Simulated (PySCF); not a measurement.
## C$_{2}$H$_{10}$N$_{2}$OSi$_{2}$: excited-state calculation

System: C$_{2}$H$_{10}$N$_{2}$OSi$_{2}$.
Method: TDDFT TPSS/ANO-RCC-VDZP, vertical, gas phase, core orbitals frozen in the response (PySCF 2.14.0).

The run did not end well. The geometry comes from this level: GFN2-xTB.

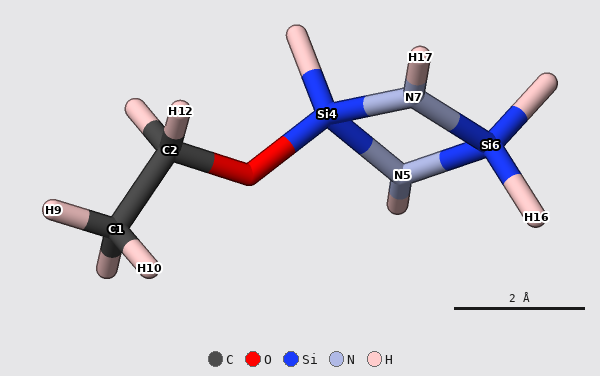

*The structure as given in the input (stick view, seen at a tilt; atoms are numbered from 1 in the order of the input).*

Bond lengths as drawn: C–C 1.52 Å, C–H 1.09 to 1.10 Å, C–O 1.40 Å, H–N 1.00 Å, H–Si 1.46 Å, N–Si 1.73 to 1.74 Å and O–Si 1.61 Å.

Input file:
```
{"job": {"kind": "uv", "xc": "TPSS", "basis": "ANO-RCC-VDZP", "nstates": 6, "ntriplets": 0, "tda": false, "scf": {"conv": 1e-15, "diis": false, "max_cycle": 72}}, "charge": 0, "multiplicity": 1}
C     -3.013875    -0.331091     0.555029
C     -1.892124     0.572488     0.067013
O     -0.724006    -0.176149    -0.093976
Si     0.719464     0.340394    -0.577031
N      1.737267    -1.013495    -0.927686
Si     3.039611    -0.523771     0.104400
N      1.918364     0.696814     0.628841
H     -3.163542    -1.144701    -0.149376
H     -3.935900     0.236322     0.649091
H     -2.752771    -0.754530     1.520916
H     -2.162235     1.030639    -0.893043
H     -1.717314     1.381580     0.786339
H      0.623030     1.369534    -1.612044
H      1.694075    -1.688233    -1.665725
H      4.186076     0.008700    -0.627384
H      3.380481    -1.488765     1.141236
H      2.056401     1.496293     1.217635
```

The first line tells a small driver script what to run in PySCF; the rest is the geometry in Å.

Machine: 1 CPU thread, shared host.

Launched with:
```bash
OMP_NUM_THREADS=1 python <driver script> task.json out
```

What the program printed:
```
final grid: 133184 points
cycle   1  E = -845.7464099768  dE =  8.805e-01  |g| = 1.081e+00  |ddm| = 5.522e+00
cycle   2  E = -844.8775004490  dE =  8.689e-01  |g| = 2.229e+00  |ddm| = 3.442e+00
cycle   3  E = -843.0967051043  dE =  1.781e+00  |g| = 3.651e+00  |ddm| = 4.980e+00
cycle   4  E = -825.3665890604  dE =  1.773e+01  |g| = 6.562e+00  |ddm| = 2.735e+01
cycle   5  E = -780.6855601422  dE =  4.468e+01  |g| = 1.403e+01  |ddm| = 3.130e+01
cycle   6  E = -683.5562901264  dE =  9.713e+01  |g| = 1.469e+01  |ddm| = 6.061e+01
cycle   7  E = -710.9877088183  dE = -2.743e+01  |g| = 1.142e+01  |ddm| = 7.346e+01
cycle   8  E = -418.6587829342  dE =  2.923e+02  |g| = 1.919e+01  |ddm| = 1.226e+02
cycle   9  E = -630.0177751883  dE = -2.114e+02  |g| = 1.353e+01  |ddm| = 1.515e+02
cycle  10  E = -250.5182800204  dE =  3.795e+02  |g| = 2.191e+01  |ddm| = 1.623e+02
[... 52 cycles left out ...]
cycle  63  E = -592.2611889422  dE = -3.106e+02  |g| = 1.300e+01  |ddm| = 1.544e+02
cycle  64  E = -281.7009907179  dE =  3.106e+02  |g| = 2.183e+01  |ddm| = 1.544e+02
cycle  65  E = -592.2611889422  dE = -3.106e+02  |g| = 1.300e+01  |ddm| = 1.544e+02
cycle  66  E = -281.7009907179  dE =  3.106e+02  |g| = 2.183e+01  |ddm| = 1.544e+02
cycle  67  E = -592.2611889422  dE = -3.106e+02  |g| = 1.300e+01  |ddm| = 1.544e+02
cycle  68  E = -281.7009907179  dE =  3.106e+02  |g| = 2.183e+01  |ddm| = 1.544e+02
cycle  69  E = -592.2611889422  dE = -3.106e+02  |g| = 1.300e+01  |ddm| = 1.544e+02
cycle  70  E = -281.7009907179  dE =  3.106e+02  |g| = 2.183e+01  |ddm| = 1.544e+02
cycle  71  E = -592.2611889422  dE = -3.106e+02  |g| = 1.300e+01  |ddm| = 1.544e+02
cycle  72  E = -281.7009907179  dE =  3.106e+02  |g| = 2.183e+01  |ddm| = 1.544e+02
SCF not converged, last energy = -281.7009907179
```

What the run reported:

| quantity | value |
| --- | --- |
| outcome | not converged |
| total energy | −281.700991 hartree |
| HOMO | −103.71 eV |
| LUMO | −91.93 eV |
| dipole moment | 810.49 D |
| wall time | 11 min |
| peak memory | 0.64 GiB |

What went wrong:

Some settings of this run were drawn to be unusual or wrong. The run did not converge. At least one of its steps failed, so the values that rest on that step are not results.

Hardware used: one thread of Intel Xeon at 2.7 GHz. The machine was shared with other jobs.
